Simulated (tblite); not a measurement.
**C$_{6}$H$_{14}$AlNS: geometry relaxation**

System: C$_{6}$H$_{14}$AlNS.
Method: GFN2-xTB geometry optimisation, gas phase (tblite 0.8.0).

It belongs to a series of runs on one base structure; here: H on Al replaced by N-pyrrolidinyl.

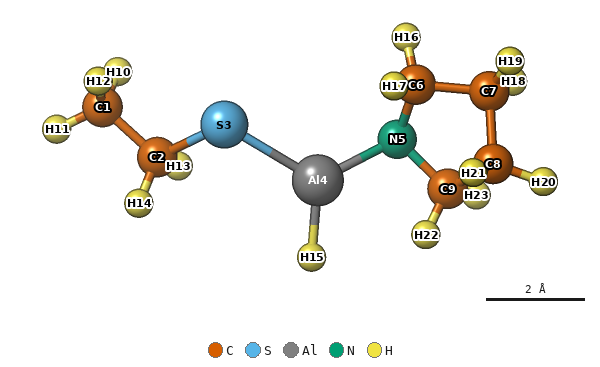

**Figure 1.** The input geometry (ball-and-stick view, seen on its broad side; atoms are numbered from 1 in the order of the input). Sticks mark near contacts. Bond lengths as drawn: Al–H 1.60 Å, Al–N 1.91 Å, Al–S 2.27 Å, C–C 1.52 to 1.53 Å, C–H 1.09 to 1.12 Å, C–N 1.43 to 1.46 Å and C–S 1.82 Å.

Key numbers

```tsv
quantity	value
outcome	converged
total energy	−742.3886 eV
hardware	1 CPU thread, shared host
wall time	3.6 s
peak memory	0.18 GiB
```

Input
```
{"job": {"kind": "relax", "xc": "GFN2-xTB", "basis": "xTB"}, "charge": 0, "multiplicity": 1}
C      4.794600    -0.385000     0.551400
C      3.657100     0.361500    -0.150600
S      2.141400     0.366100     0.855100
Al     0.317300     0.724900    -0.453000
N     -1.202600    -0.424800    -0.471900
C     -1.706700    -0.774000     0.818600
C     -3.214600    -0.756500     0.633700
C     -3.344300     0.544900    -0.145200
C     -2.246800     0.309200    -1.172100
H      4.615200    -1.477700     0.422600
H      5.775600    -0.162300     0.119100
H      4.723200    -0.125200     1.636700
H      3.395200    -0.206000    -1.054700
H      3.962700     1.388100    -0.425500
H      0.480200     1.754600    -1.667600
H     -1.429200    -1.807000     1.123500
H     -1.436800    -0.023900     1.610600
H     -3.526700    -1.616900    -0.014600
H     -3.764700    -0.729400     1.591100
H     -4.343700     0.630100    -0.590600
H     -3.106600     1.397200     0.537600
H     -1.866900     1.301300    -1.473900
H     -2.677800    -0.262000    -1.997400
```

The first line tells a small driver script what to run in tblite; the rest is the geometry in Å.

Launch command:
```bash
OMP_NUM_THREADS=1 python <driver script> task.json out
```

The program's output
```
step      E/eV     max force
  0    -741.24197    2.468
  1    -741.49753    1.312
  2    -741.66133    1.122
  3    -741.76619    1.127
  4    -741.85969    0.672
  5    -741.91381    0.489
  6    -741.94397    0.419
  7    -741.96712    0.395
  8    -741.98847    0.383
  9    -742.00771    0.345
 10    -742.02420    0.329
 11    -742.04204    0.335
 12    -742.06515    0.479
 13    -742.09112    0.415
 14    -742.11112    0.245
 15    -742.12260    0.234
 16    -742.13221    0.258
 17    -742.14216    0.291
 18    -742.14933    0.171
 19    -742.15334    0.137
 20    -742.15608    0.113
 21    -742.15899    0.161
 22    -742.16185    0.135
 23    -742.16417    0.123
 24    -742.16625    0.114
 25    -742.16901    0.138
 26    -742.17283    0.190
 27    -742.17697    0.157
 28    -742.18032    0.124
 29    -742.18295    0.106
 30    -742.18584    0.135
 31    -742.18948    0.162
 32    -742.19304    0.117
 33    -742.19571    0.136
 34    -742.19778    0.130
 35    -742.19976    0.108
 36    -742.20187    0.104
 37    -742.20386    0.092
 38    -742.20538    0.086
 39    -742.20638    0.071
 40    -742.20710    0.065
 41    -742.20770    0.045
 42    -742.20823    0.040
 43    -742.20858    0.045
 44    -742.20912    0.054
 45    -742.20979    0.057
 46    -742.21063    0.063
 47    -742.21155    0.067
 48    -742.21258    0.076
 49    -742.21390    0.097
 50    -742.21572    0.127
 51    -742.21815    0.148
 52    -742.22139    0.149
 53    -742.22571    0.182
 54    -742.23106    0.199
 55    -742.23605    0.170
 56    -742.23533    0.253
 57    -742.24306    0.126
 58    -742.24578    0.103
 59    -742.25017    0.126
 60    -742.25277    0.150
 61    -742.25503    0.127
 62    -742.25645    0.079
 63    -742.25754    0.062
 64    -742.25850    0.080
 65    -742.25957    0.085
 66    -742.26063    0.100
 67    -742.26183    0.078
 68    -742.26335    0.081
 69    -742.26511    0.109
 70    -742.26768    0.125
 71    -742.27122    0.152
 72    -742.27544    0.164
 73    -742.28020    0.162
 74    -742.28562    0.203
 75    -742.28989    0.214
 76    -742.29236    0.285
 77    -742.30041    0.145
 78    -742.30558    0.127
 79    -742.30942    0.117
 80    -742.31204    0.117
 81    -742.31478    0.100
 82    -742.31761    0.092
 83    -742.32013    0.088
 84    -742.32155    0.097
 85    -742.32293    0.063
 86    -742.32400    0.067
 87    -742.32521    0.068
 88    -742.32627    0.060
 89    -742.32766    0.063
 90    -742.32880    0.058
 91    -742.32990    0.059
 92    -742.33101    0.058
 93    -742.33226    0.063
 94    -742.33345    0.073
 95    -742.33461    0.076
 96    -742.33598    0.093
 97    -742.33770    0.105
 98    -742.33939    0.089
 99    -742.34056    0.068
100    -742.34123    0.055
101    -742.34179    0.058
102    -742.34248    0.061
103    -742.34356    0.056
104    -742.34419    0.053
105    -742.34498    0.054
106    -742.34571    0.054
107    -742.34648    0.052
108    -742.34726    0.055
109    -742.34812    0.060
110    -742.34904    0.056
111    -742.34984    0.065
112    -742.35055    0.053
113    -742.35118    0.044
114    -742.35191    0.061
115    -742.35231    0.043
116    -742.35274    0.035
117    -742.35307    0.035
118    -742.35341    0.049
119    -742.35387    0.044
120    -742.35441    0.051
121    -742.35486    0.039
122    -742.35531    0.048
123    -742.35571    0.046
124    -742.35622    0.054
125    -742.35673    0.045
126    -742.35718    0.032
127    -742.35752    0.041
128    -742.35781    0.042
129    -742.35808    0.051
130    -742.35839    0.043
131    -742.35870    0.046
132    -742.35895    0.035
133    -742.35916    0.031
134    -742.35934    0.032
135    -742.35954    0.030
136    -742.35977    0.032
137    -742.36013    0.035
138    -742.36049    0.033
139    -742.36081    0.039
140    -742.36109    0.042
141    -742.36144    0.040
142    -742.36194    0.046
143    -742.36258    0.052
144    -742.36323    0.047
145    -742.36376    0.042
146    -742.36410    0.053
147    -742.36442    0.042
148    -742.36468    0.032
149    -742.36501    0.036
150    -742.36526    0.040
151    -742.36558    0.037
152    -742.36589    0.043
153    -742.36626    0.048
154    -742.36675    0.059
155    -742.36743    0.065
156    -742.36821    0.057
157    -742.36877    0.089
158    -742.36929    0.077
159    -742.37001    0.058
160    -742.37066    0.048
161    -742.37150    0.056
162    -742.37237    0.060
163    -742.37324    0.073
164    -742.37417    0.048
165    -742.37470    0.053
166    -742.37529    0.045
167    -742.37577    0.048
168    -742.37615    0.035
169    -742.37648    0.041
170    -742.37683    0.034
171    -742.37709    0.029
172    -742.37724    0.025
173    -742.37736    0.019
174    -742.37744    0.014
175    -742.37750    0.013
176    -742.37754    0.013
177    -742.37758    0.013
178    -742.37763    0.015
179    -742.37768    0.015
180    -742.37773    0.018
181    -742.37778    0.021
182    -742.37785    0.021
183    -742.37794    0.023
184    -742.37806    0.024
185    -742.37823    0.029
186    -742.37843    0.035
187    -742.37867    0.031
188    -742.37897    0.034
189    -742.37931    0.040
190    -742.37964    0.049
191    -742.38000    0.051
192    -742.38038    0.048
193    -742.38080    0.047
194    -742.38120    0.042
195    -742.38155    0.052
196    -742.38190    0.048
197    -742.38225    0.039
198    -742.38256    0.031
199    -742.38275    0.029
200    -742.38288    0.037
201    -742.38297    0.024
202    -742.38306    0.021
203    -742.38312    0.021
204    -742.38320    0.022
205    -742.38330    0.023
206    -742.38343    0.023
207    -742.38359    0.032
208    -742.38377    0.041
209    -742.38396    0.043
210    -742.38417    0.036
211    -742.38435    0.040
212    -742.38452    0.045
213    -742.38472    0.030
214    -742.38493    0.027
215    -742.38504    0.036
216    -742.38517    0.031
217    -742.38529    0.028
218    -742.38537    0.018
219    -742.38541    0.023
220    -742.38547    0.022
221    -742.38552    0.022
222    -742.38560    0.017
223    -742.38564    0.016
224    -742.38572    0.014
225    -742.38576    0.013
226    -742.38582    0.017
227    -742.38586    0.021
228    -742.38592    0.018
229    -742.38597    0.015
230    -742.38603    0.014
231    -742.38608    0.016
232    -742.38616    0.018
233    -742.38624    0.018
234    -742.38632    0.028
235    -742.38643    0.033
236    -742.38657    0.030
237    -742.38674    0.045
238    -742.38685    0.029
239    -742.38701    0.023
240    -742.38719    0.047
241    -742.38738    0.026
242    -742.38759    0.022
243    -742.38776    0.045
244    -742.38798    0.029
245    -742.38811    0.025
246    -742.38818    0.033
247    -742.38831    0.016
248    -742.38835    0.017
249    -742.38840    0.013
250    -742.38842    0.012
251    -742.38844    0.011
252    -742.38846    0.012
253    -742.38848    0.011
254    -742.38850    0.012
255    -742.38852    0.012
256    -742.38855    0.010
```

Trajectory as extended XYZ (Å, eV, eV/Å), 5 of the 257 frames kept, from step=0 to step=256
```
23
Properties=species:S:1:pos:R:3:forces:R:3 step=0 energy=-741.24197
C     4.7946   -0.3850    0.5514   -0.7110  -0.4590   0.6410
C     3.6571    0.3615   -0.1506    0.6480  -0.2060  -1.1200
S     2.1414    0.3661    0.8551   -1.0330   0.2630   0.2800
Al    0.3173    0.7249   -0.4530    0.5790  -0.8440  -0.5880
N    -1.2026   -0.4248   -0.4719    1.9100   1.4360  -0.6180
C    -1.7067   -0.7740    0.8186   -0.6530  -1.2000   1.5870
C    -3.2146   -0.7565    0.6337   -0.5960  -0.0400   0.3230
C    -3.3443    0.5449   -0.1452   -0.6100  -0.1690   0.3260
C    -2.2468    0.3092   -1.1721   -0.3910   1.0390   0.1190
H     4.6152   -1.4777    0.4226    0.1800   0.7450   0.3550
H     5.7756   -0.1623    0.1191   -0.3640   0.1580   0.2540
H     4.7232   -0.1252    1.6367    0.4860  -0.3110  -0.8810
H     3.3952   -0.2060   -1.0547    0.1610   0.4160  -0.0780
H     3.9627    1.3881   -0.4255   -0.2980  -0.4190   0.2480
H     0.4802    1.7546   -1.6676   -0.1760  -0.2690   0.5540
H    -1.4292   -1.8070    1.1235    0.4000   0.5950  -0.0170
H    -1.4368   -0.0239    1.6106   -0.0740  -0.7710  -0.1180
H    -3.5267   -1.6169   -0.0146    0.1350   0.6850   0.7120
H    -3.7647   -0.7294    1.5911    0.1650  -0.2730  -0.4660
H    -4.3437    0.6301   -0.5906    0.3080   0.3560   0.1040
H    -3.1066    1.3972    0.5376   -0.2910  -0.4610  -0.6220
H    -1.8669    1.3013   -1.4739   -0.0810  -0.3000  -0.7440
H    -2.6778   -0.2620   -1.9974    0.3060   0.0300  -0.2500
23
Properties=species:S:1:pos:R:3:forces:R:3 step=64 energy=-742.25850
C     4.6645   -0.3158    0.4499    0.0200   0.0010   0.0080
C     3.4453    0.4847    0.0438    0.0020   0.0200   0.0150
S     2.0163    0.1309    1.1687    0.0310  -0.0050   0.0010
Al    0.5622    0.4847   -0.4350   -0.0270   0.0440  -0.0610
N    -1.1128   -0.1008   -0.3599   -0.0050  -0.0370   0.0240
C    -1.6888   -0.9515    0.6858   -0.0110  -0.0330   0.0230
C    -3.1763   -0.5530    0.7887    0.0080  -0.0190   0.0130
C    -3.3359    0.6026   -0.2051   -0.0090  -0.0040   0.0230
C    -2.2139    0.3269   -1.2035    0.0070   0.0000   0.0020
H     4.4393   -1.3790    0.4734   -0.0270  -0.0010  -0.0020
H     5.4686   -0.1447   -0.2632    0.0300   0.0110   0.0000
H     4.9992   -0.0129    1.4386   -0.0090  -0.0210   0.0170
H     3.1381    0.2403   -0.9792    0.0560   0.0230  -0.0310
H     3.6435    1.5541    0.1055    0.0480   0.0200  -0.0020
H     1.0512    1.2204   -1.6944   -0.0150  -0.0310   0.0340
H    -1.5990   -2.0124    0.4173   -0.0220   0.0210  -0.0140
H    -1.1427   -0.7983    1.6230   -0.0380  -0.0260  -0.0360
H    -3.8053   -1.3908    0.4861   -0.0080   0.0040   0.0380
H    -3.4486   -0.2660    1.8028   -0.0130   0.0170  -0.0250
H    -4.3188    0.6240   -0.6712   -0.0120   0.0020   0.0050
H    -3.1561    1.5563    0.2927    0.0090   0.0130  -0.0120
H    -1.9206    1.2008   -1.7878    0.0030   0.0100  -0.0260
H    -2.5140   -0.4735   -1.8939   -0.0180  -0.0090   0.0040
23
Properties=species:S:1:pos:R:3:forces:R:3 step=128 energy=-742.35781
C     4.5406   -0.2456    0.3333   -0.0090  -0.0050  -0.0030
C     3.4507    0.8076    0.3121    0.0020   0.0090   0.0050
S     1.9521    0.2405    1.2261   -0.0080  -0.0070  -0.0040
Al    0.5914    0.1536   -0.4993   -0.0050  -0.0050  -0.0220
N    -1.1083   -0.3802   -0.4272    0.0030  -0.0100  -0.0140
C    -1.8159   -1.1731    0.5661   -0.0030   0.0000   0.0010
C    -3.0239   -0.3060    0.9608   -0.0070  -0.0080  -0.0140
C    -3.2482    0.6096   -0.2581    0.0070  -0.0080  -0.0060
C    -2.1706    0.1622   -1.2589    0.0010   0.0030   0.0020
H     4.2032   -1.1502   -0.1677   -0.0040  -0.0240  -0.0120
H     5.4271    0.1281   -0.1764   -0.0010   0.0020   0.0060
H     4.8018   -0.4982    1.3580    0.0020   0.0060   0.0000
H     3.1606    1.0443   -0.7190   -0.0050   0.0000  -0.0100
H     3.7791    1.7200    0.8073    0.0090   0.0010   0.0190
H     1.1737    0.5580   -1.8624   -0.0010   0.0230   0.0080
H    -2.1606   -2.1147    0.1168   -0.0180  -0.0050  -0.0150
H    -1.1650   -1.4102    1.4091    0.0290   0.0210   0.0210
H    -3.8989   -0.9168    1.1764    0.0130  -0.0010   0.0280
H    -2.7806    0.2843    1.8423   -0.0330   0.0090   0.0250
H    -4.2485    0.5043   -0.6754    0.0100   0.0020   0.0000
H    -3.0967    1.6534    0.0153    0.0010   0.0040  -0.0060
H    -1.7887    0.9744   -1.8811   -0.0080   0.0010  -0.0050
H    -2.5795   -0.6183   -1.9150    0.0250  -0.0080  -0.0030
23
Properties=species:S:1:pos:R:3:forces:R:3 step=192 energy=-742.38038
C     4.4639   -0.3467    0.1796    0.0150  -0.0240  -0.0090
C     3.4660    0.7568    0.4722    0.0000  -0.0170  -0.0110
S     1.9413    0.0858    1.2629   -0.0140   0.0110  -0.0120
Al    0.5879    0.3404   -0.4532    0.0200  -0.0210   0.0060
N    -1.0756   -0.3029   -0.4297    0.0080  -0.0130   0.0080
C    -1.7146   -1.0261    0.6618    0.0180   0.0110  -0.0030
C    -2.9857   -0.2166    0.9606   -0.0070   0.0050  -0.0050
C    -3.3089    0.4814   -0.3744    0.0050   0.0130  -0.0080
C    -2.1719    0.0457   -1.3167   -0.0040   0.0020   0.0150
H     4.0369   -1.0758   -0.5094    0.0140   0.0350   0.0290
H     5.3650    0.0721   -0.2661   -0.0200   0.0160  -0.0130
H     4.7391   -0.8595    1.0985   -0.0310  -0.0130  -0.0080
H     3.1781    1.2768   -0.4503    0.0080  -0.0030   0.0110
H     3.8766    1.4776    1.1779   -0.0020   0.0000  -0.0100
H     1.1459    1.0580   -1.6906   -0.0130   0.0050   0.0060
H    -1.9840   -2.0411    0.3367   -0.0030   0.0250  -0.0080
H    -1.0422   -1.1011    1.5196    0.0160   0.0010  -0.0040
H    -3.7966   -0.8612    1.2915   -0.0330  -0.0200   0.0230
H    -2.7894    0.5191    1.7405    0.0090  -0.0140  -0.0190
H    -4.2812    0.1854   -0.7638   -0.0060   0.0020  -0.0210
H    -3.3036    1.5638   -0.2514    0.0000   0.0030  -0.0070
H    -1.8652    0.8277   -2.0148    0.0040  -0.0040   0.0160
H    -2.4865   -0.8326   -1.8983    0.0130  -0.0020   0.0230
23
Properties=species:S:1:pos:R:3:forces:R:3 step=256 energy=-742.38855
C     4.1754   -0.3064   -0.1658    0.0020  -0.0030  -0.0070
C     3.5021    0.7622    0.6706    0.0000   0.0020  -0.0010
S     2.0107    0.1079    1.5342   -0.0020   0.0040   0.0060
Al    0.6620    0.3670   -0.1803   -0.0060  -0.0020  -0.0060
N    -0.9695   -0.3477   -0.2361    0.0030  -0.0060   0.0010
C    -1.7372   -0.9572    0.8389    0.0010  -0.0010  -0.0020
C    -3.0285   -0.1268    0.8924   -0.0070  -0.0030  -0.0020
C    -3.2058    0.3800   -0.5521   -0.0030  -0.0010   0.0000
C    -1.9460   -0.1163   -1.2855    0.0060   0.0010   0.0030
H     3.4996   -0.6383   -0.9577   -0.0020  -0.0060  -0.0070
H     5.0825    0.0896   -0.6198    0.0010  -0.0040   0.0020
H     4.4329   -1.1659    0.4483    0.0050  -0.0030   0.0020
H     3.1985    1.6063    0.0431   -0.0010   0.0060  -0.0010
H     4.1601    1.1225    1.4592    0.0030   0.0060   0.0070
H     1.1742    1.2059   -1.3600    0.0030  -0.0010   0.0020
H    -1.9766   -2.0000    0.5880    0.0050  -0.0020  -0.0030
H    -1.1720   -0.9412    1.7736   -0.0010   0.0030  -0.0020
H    -3.8746   -0.7235    1.2282   -0.0050   0.0040   0.0040
H    -2.9011    0.7116    1.5767   -0.0060  -0.0020   0.0020
H    -4.1083   -0.0143   -1.0164   -0.0030  -0.0020   0.0060
H    -3.2576    1.4677   -0.5749    0.0050   0.0030  -0.0010
H    -1.5575    0.6004   -2.0119   -0.0030   0.0070  -0.0040
H    -2.1681   -1.0564   -1.8096    0.0030  -0.0010   0.0020
```

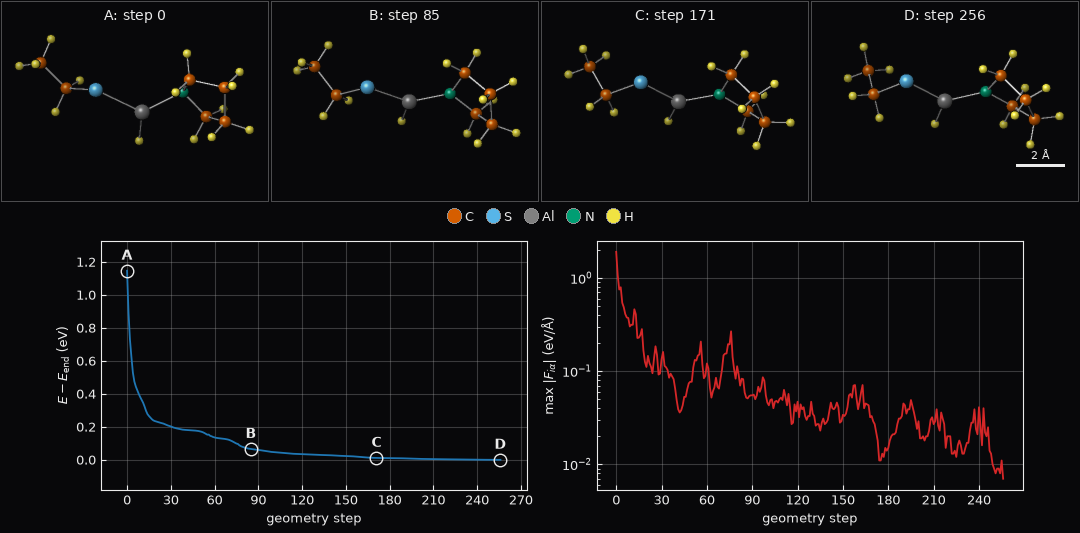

**Figure 2.** Frames of the relaxation (ball-and-stick view, seen at a tilt) above the curves, on which the letters mark them (steps are counted from 0).

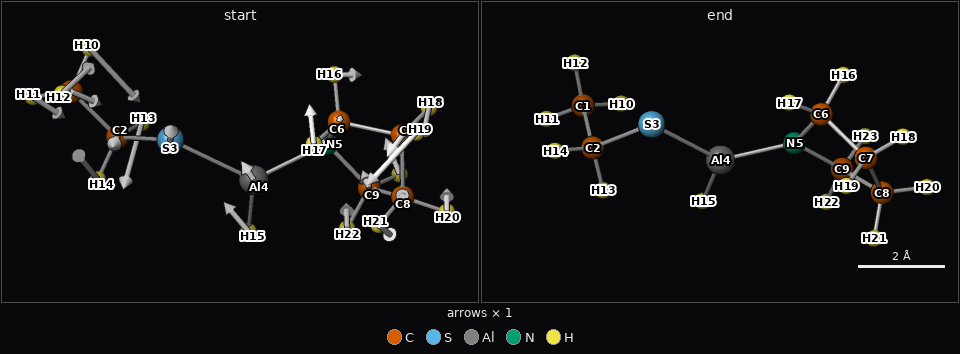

**Figure 3.** Before (left) and after (right) the relaxation, at one scale (ball-and-stick view, seen at a tilt). The white arrows give the displacements, at true length. After 256 geometry steps the energy has fallen by 1.147 eV. The largest force component goes from 1.9 to 0.007 eV/Å. H13 moves most after the best rigid fit: 2.11 Å. Largest moves by element: H 2.11 Å, C 0.98 Å, S 0.72 Å, Al 0.56 Å, N 0.34 Å. Distances before and after: Al4–N5 1.906 → 1.782 Å, S3–Al4 2.273 → 2.197 Å, Al4–H15 1.601 → 1.536 Å, C1–H12 1.118 → 1.087 Å. Among the angles that change: Al4–N5–C9 105.8° → 125.1°, C2–S3–Al4 110.5° → 95.1°, Al4–N5–C6 114.8° → 128.9°. (Atoms are counted from 1 in the order of the input.)

Hardware used: one thread of Intel Xeon at 2.7 GHz. The machine was shared with other jobs.
